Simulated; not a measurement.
InAs: single-point calculation

The run: single-point calculation of InAs (F-43m, 2 atoms in the cell). Method and program: DFT HSE06, scalar-relativistic, plane waves, PAW, no spin polarisation (unnamed code).

The structure was built on a prototype by a generator; it need not be a known phase. Figures and captions count atoms from 1; the log counts them from 0 in places.

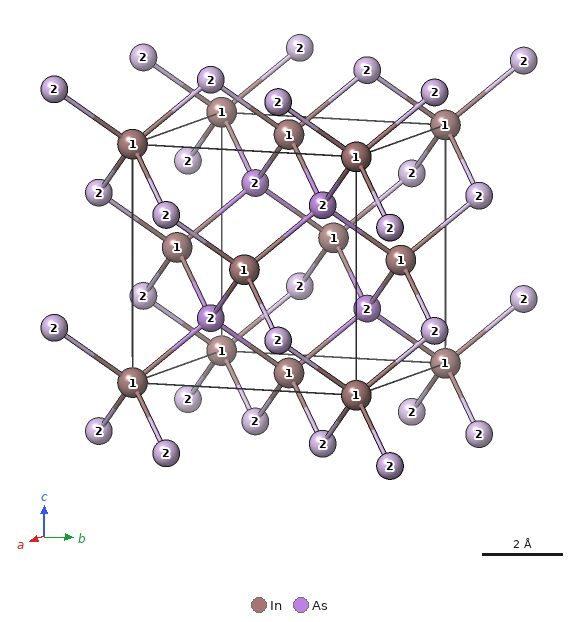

The structure as given in the input (ball-and-stick view of the cell 4 times as large as that of the calculation, set on its symmetry axes, seen slightly off an axis; neighbours outside the cell are drawn fainter; atoms are numbered from 1 in the order of the input).

**The input**
```yaml
crystal:
  lattice:
    - [0.0, 3.0438898052, 3.0438898052]
    - [3.0438898052, 0.0, 3.0438898052]
    - [3.0438898052, 3.0438898052, 0.0]
  atoms:
    - { symbol: In, position: [0.0, 0.0, 0.0] }
    - { symbol: As, position: [0.25, 0.25, 0.25] }
basis:
  ecutwfc: 420
kpoints:
  mp_grid: { grid: [4, 4, 4] }
  band_path:
    path:
      - [0.0, 0.0, 0.0]
      - [-0.5, -0.5, 0.0]
      - [-0.375, -0.375, 0.25]
      - [-0.375, 0.0, 0.375]
      - [0.0, 0.0, 0.5]
      - [-0.5, -0.25, 0.25]
    npoints: 1
hamiltonian:
  xc: hse06
scf:
  occupations: { method: gaussian, width: 0.1 }
  n_extra_bands: 4
output:
  eigenvalues: true
```

Hardware: 2 threads of Intel Xeon (Granite Rapids), 64 GiB of memory available, shared host.

Command:
```bash
dft run input.yaml --threads 2 --pin off --max-ram 5120MiB --backend cpu --events-out ev --progress --plain --runs-dir out
```

**Output**
```
scf.n_extra_bands = 4 over 14 filled bands (N_el = 28.0): the run solves 18 bands
Engine: dft, x86_64-unknown-linux-gnu
Pseudopotentials: kind: paw
Pseudopotential: In, paw, valence charge 13, recommended cutoff 420 eV (normal), In.paw
Pseudopotential: As, paw, valence charge 15, recommended cutoff 420 eV (normal), As.paw
Functional definition: HSE06
  parameter a = 0.25
  parameter omega = 0.11/bohr
  exchange = pbe_x - a*pbe_x_sr(omega) + a*exact_x_sr(omega)
  correlation = pbe_c
Crystal: 2 atoms, lattice volume = 56.405 Å³
Basis set: ecut = 420 eV, 1067 PW (Γ)
Bands: 18, of which v1, the nominal top of the filled ones, is band 14 counted from 1 (13 counted from 0)
Symmetry: 24 space group operations
Space group: F-43m (ITA 216), of the structure as read, at distance tolerance 3.8e-5 Å
k-points: 8 of 64 (time reversal used)
Non-local potential: In, projectors of the file, l = 0: 2, l = 1: 2, l = 2: 2, l = 3: 2
Non-local potential: As, projectors of the file, l = 0: 2, l = 1: 2, l = 2: 3, l = 3: 1
PAW form: soft (Blöchl's): semilocal exchange-correlation on the pseudo side does not see the compensation charge
PAW frozen core: In, regenerated for the run's functional, and the local potential with it (the file was generated under x = pbe(κ = 0.804, μ = 0.2195149727645171), c = pbe(β = 0.06672455060314922))
PAW frozen core: As, regenerated for the run's functional, and the local potential with it (the file was generated under x = pbe(κ = 0.804, μ = 0.2195149727645171), c = pbe(β = 0.06672455060314922))
PAW one-centre angular grid: In, 590 points (default); XC on 64 Gauss nodes
PAW one-centre angular grid: As, 590 points (default); XC on 64 Gauss nodes
Initial density: superposition of atomic densities (neutral atoms: chi_scale 0, normalization atom), corrected by the library's trained network
Initial wavefunctions: pseudopotential atomic-orbital guess
Functional: x = pbe(κ = 0.804, μ = 0.2195149727645171), c = pbe(β = 0.06672455060314922), warm-up for x = pbe(κ = 0.804, μ = 0.2195149727645171) + 0.25 (exact − pbe) at short range (hse, ω = 0.20786987370883472 Å⁻¹), c = pbe(β = 0.06672455060314922); HSE06 as pw.x's `hse` composes it (authors' and Libxc's form: `xc: wpbeh`)
SCF iter   1: F=—  HF=-10454.316694 eV  |F-HF|=—  |Δ(HF+E_count)|=         —  Δρ=1.46e-3  dr2=2.23e-3  ethr=1.77e-3  ⟨swp⟩=6.4  Hψ=582  notcnv=0
preconditioner: auto → none  [insulator: Δε(μ)=0.882 eV  Ē_g=14.628 eV  σ=0.100 eV  W_gap=0.67  n_scr=14 (ndim 8)  ℏωp=21.0 eV  f_vac=0.112  D(μ)=0.48/eV (n_scr^D=0)]
iter 2 solved again at ethr=5.83e-7 eV; its pass at ethr=7.96e-6 eV (dr2=1.63e-4 eV) is discarded
SCF iter   2: F=—  HF=-10454.316388 eV  |F-HF|=—  |Δ(HF+E_count)|=   3.06e-4  Δρ=4.13e-4  dr2=1.63e-4  ethr=5.83e-7  ⟨swp⟩=2.2  Hψ=691  notcnv=0
SCF iter   3: F=—  HF=-10454.316347 eV  |F-HF|=—  |Δ(HF+E_count)|=   4.07e-5  Δρ=1.52e-4  dr2=1.07e-5  ethr=5.81e-7  ⟨swp⟩=3.8  Hψ=346  notcnv=0
SCF iter   4: F=—  HF=-10454.316374 eV  |F-HF|=—  |Δ(HF+E_count)|=   2.69e-5  Δρ=2.27e-5  dr2=2.99e-7  ethr=3.82e-8  ⟨swp⟩=3.1  Hψ=321  notcnv=0
SCF iter   5: F=—  HF=-10454.316375 eV  |F-HF|=—  |Δ(HF+E_count)|=   4.34e-7  Δρ=8.79e-6  dr2=2.68e-8  ethr=1.07e-9  ⟨swp⟩=4.0  Hψ=353  notcnv=0
SCF iter   6: F=—  HF=-10454.316375 eV  |F-HF|=—  |Δ(HF+E_count)|=   9.52e-8  Δρ=1.84e-6  dr2=3.62e-9  ethr=9.56e-11  ⟨swp⟩=4.1  Hψ=375  notcnv=0
SCF iter   7: F=-10454.316375 eV  HF=-10454.316375 eV  |F-HF|=8.00e-11  |Δ(HF+E_count)|=   1.48e-9  Δρ=3.44e-7  dr2=1.16e-10  ethr=1.29e-11  ⟨swp⟩=3.8  Hψ=339  notcnv=0
SCF 1 converged in 7 iterations: F = -10454.316375 eV  dr2 = 1.16e-10
  greatest PAW one-centre occupation: 0.999 electrons in one spin orbital (limit 2), on the As atom at site 1 (counted from 0), in its partial waves of l = 2
Initial density: handed on by an earlier stage of this run
Initial wavefunctions: those handed on with the density
Functional: x = pbe(κ = 0.804, μ = 0.2195149727645171) + 0.25 (exact − pbe) at short range (hse, ω = 0.20786987370883472 Å⁻¹), c = pbe(β = 0.06672455060314922); HSE06 as pw.x's `hse` composes it (authors' and Libxc's form: `xc: wpbeh`)
Exchange kernel: α = 0.2500, screened, ω = 0.2079 Å⁻¹, Wigner–Seitz truncation, v(0) = 1035.4103 eV·Å³, q-mesh 4×4×4, nearest image of the exchange supercell L = 17.22 Å, pair-density grid 18×18×18, without the augmentation charges, whose exchange is taken in its separable form by FFT convolution over the k-point mesh (sized by the pseudopotential files, 24×24×24 at the most), smooth part of the exact exchange by density-matrix convolution
Frozen-core exchange: fock
iter 1 solved again at ethr=3.98e-5 eV; its pass at ethr=1.00e-1 eV (dr2=1.11e-2 eV) is discarded
SCF iter   1: F=—  HF=-10459.542612 eV  |F-HF|=—  |Δ(HF+E_count)|=         —  Δρ=6.55e-3  dr2=1.39e-2  ethr=3.98e-5  ⟨swp⟩=5.0  Hψ=847  notcnv=0
preconditioner: auto → none  [insulator: Δε(μ)=0.301 eV  Ē_g=16.593 eV  σ=0.100 eV  W_gap=0.96  n_scr=14 (ndim 8)  ℏωp=21.0 eV  f_vac=0.109  D(μ)=0.06/eV (n_scr^D=0)]
SCF iter   2: F=—  HF=-10459.544774 eV  |F-HF|=—  |Δ(HF+E_count)|=   2.16e-3  Δρ=3.36e-3  dr2=2.80e-3  ethr=3.98e-5  ⟨swp⟩=3.5  Hψ=351  notcnv=0
SCF iter   3: F=—  HF=-10459.544829 eV  |F-HF|=—  |Δ(HF+E_count)|=   5.49e-5  Δρ=8.70e-4  dr2=1.89e-4  ethr=9.86e-6  ⟨swp⟩=2.1  Hψ=260  notcnv=0
SCF iter   4: F=-10459.544809 eV  HF=-10459.544822 eV  |F-HF|=1.27e-5  |Δ(HF+E_count)|=   6.72e-6  Δρ=1.97e-4  dr2=1.19e-5  ethr=6.71e-7  ⟨swp⟩=3.4  Hψ=358  notcnv=0
SCF 2 stopped early in 4 iterations: F = -10459.544809 eV  dr2 = 1.19e-5
hybrid outer 1: dexx = +1.242e-2 eV, tail = 1.08e-4 eV
Exchange kernel: α = 0.2500, screened, ω = 0.2079 Å⁻¹, Wigner–Seitz truncation, v(0) = 1035.4103 eV·Å³, q-mesh 4×4×4, nearest image of the exchange supercell L = 17.22 Å, pair-density grid 18×18×18, without the augmentation charges, whose exchange is taken in its separable form by FFT convolution over the k-point mesh (sized by the pseudopotential files, 24×24×24 at the most), smooth part of the exact exchange by density-matrix convolution
Frozen-core exchange: fock
SCF iter   1: F=—  HF=-10459.545035 eV  |F-HF|=—  |Δ(HF+E_count)|=         —  Δρ=6.04e-5  dr2=1.29e-6  ethr=1.92e-6  ⟨swp⟩=5.2  Hψ=363  notcnv=0
preconditioner: auto → none  [insulator: Δε(μ)=0.464 eV  Ē_g=16.585 eV  σ=0.100 eV  W_gap=1.00  n_scr=14 (ndim 8)  ℏωp=21.0 eV  f_vac=0.111  D(μ)=0.00/eV (n_scr^D=0)]
SCF iter   2: F=—  HF=-10459.545036 eV  |F-HF|=—  |Δ(HF+E_count)|=   9.53e-7  Δρ=3.86e-5  dr2=4.89e-7  ethr=4.30e-9  ⟨swp⟩=4.6  Hψ=489  notcnv=0
iter 3 solved again at ethr=8.56e-11 eV; its pass at ethr=1.71e-9 eV (dr2=2.40e-8 eV) is discarded
SCF iter   3: F=-10459.545036 eV  HF=-10459.545036 eV  |F-HF|=1.17e-9  |Δ(HF+E_count)|=   5.88e-8  Δρ=9.68e-6  dr2=2.71e-8  ethr=8.56e-11  ⟨swp⟩=4.4  Hψ=629  notcnv=0  defer=2
SCF 3 converged in 3 iterations: F = -10459.545036 eV  dr2 = 2.71e-8
```

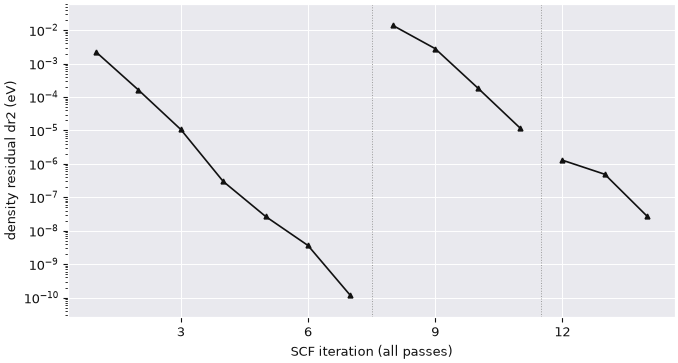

Convergence of the self-consistent field: density residual dr2 against the SCF iteration. The run starts with a semilocal functional; after that each stretch between dotted lines is one SCF of the hybrid functional between two exact rebuilds of the exchange operator by the outer loop. Early passes are stopped at a loose threshold. The passes take 7, 4 and 3 iterations.

```
hybrid outer 2: dexx = +9.668e-7 eV, tail = 8.12e-8 eV, Δε = 9.19e-3 eV (about 5.22e-4 eV left of the loop's levels)
NSCF: frozen V_eff on 6 k-points
hybrid SCF converged: 2 outer / 7 inner (+7 warm-up), last move |dexx| = 9.67e-7 eV, tail = 8.12e-8 eV
Stability not checked: this state was not tested for a lower state beside it, because the functional holds exact exchange (a hybrid, or Hartree-Fock), whose exchange loop this test does not read (fock_operator; see scf.lower_state_search)
Free energy (F): -10459.545036 eV
Frozen-core exchange: fock
Harris-Foulkes:  -10459.545036 eV  (|F-HF|=1.17e-9)
Internal energy: -10459.545022 eV  (E = F + TS)
E sigma→0 (E₀):  -10459.545029 eV
Entropy (-TS):   -0.000014 eV (-0.007 meV/atom)
Fermi energy:    7.451454 eV
--- Per-component energies (eV) ---
  E_band       = -383.483591
  E_kinetic    = 346.236148
  E_local      = -3305.206159  (includes V_loc(G=0)·N_el)
  E_nonlocal   = -303.401111
  E_hartree    = 1599.930215
  E_xc         = -234.476579
  E_vxc        = -142.512700  (∫ρ·V_xc dr)
  E_exx        = -93.595094  (= α·E_x^exact, valence–valence)
  E_paw        = -5962.484242  (= ΣΔE_a)
  E_vpaw       = 8.732128  (= ΣTr[D̂ρ^β])
  E_aug_tail   = 0.000035  (compensation charges beyond the density's cutoff)
  E_ewald      = -2506.299220
  E_core_change = -0.249015  (= ΣΔE_core)
  E_smearing   = -0.000014  (= −TS)
  E_closure    = 0.000000  (closes the sum)
  Σ components = -10459.545036   (vs F -10459.545036, Δ=0.00e0)
--- Band table (eV; the first three rows and the last of 8) ---
  k-point 0: bands = ["-31.1096", "-31.1096", "-31.1096", "-31.1013", "-31.1013", "-8.9584", "-8.9584", "-8.9584", "-8.8308", "-8.8308", "-5.6522", "7.2084", "7.2084", "7.2084", "7.6725", "11.8591", "11.8591", "11.8591"]
  k-point 1: bands = ["-31.1096", "-31.1096", "-31.1096", "-31.1012", "-31.1012", "-9.0098", "-8.9409", "-8.9409", "-8.8300", "-8.8300", "-5.0176", "3.3478", "6.6134", "6.6134", "9.1248", "12.6065", "12.6065", "13.1681"]
  k-point 2: bands = ["-31.1096", "-31.1095", "-31.1095", "-31.1011", "-31.1011", "-9.0575", "-8.9278", "-8.9278", "-8.8245", "-8.8245", "-4.1008", "1.0631", "6.1659", "6.1659", "8.8271", "12.6458", "12.6458", "14.8924"]
  k-point 7: bands = ["-31.1096", "-31.1096", "-31.1093", "-31.1012", "-31.1010", "-9.0914", "-8.9104", "-8.8877", "-8.8456", "-8.8237", "-3.4662", "1.1408", "4.0951", "4.2106", "12.1881", "12.2669", "13.0354", "14.0412"]
```

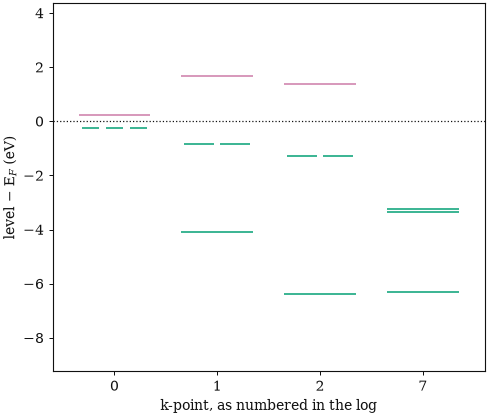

Kohn–Sham levels near the Fermi level (dotted) at the few k-points that the log prints; levels within 0.02 eV of each other stand side by side. Among these points the highest filled and lowest empty levels are 0.46 eV apart, which is the gap on the mesh.

**Summary**

- outcome: converged
- space group (tolerance 0.01 Å): F-43m (216)
- electrons treated: 28
- free energy: −10459.5450 eV
- Fermi energy: 7.451 eV
- gap on the k-point mesh: 0.46 eV
- gap on the band path: 0.46 eV
- wall time: 13 s (CPU time 23 s)
- peak memory: 0.9 GiB
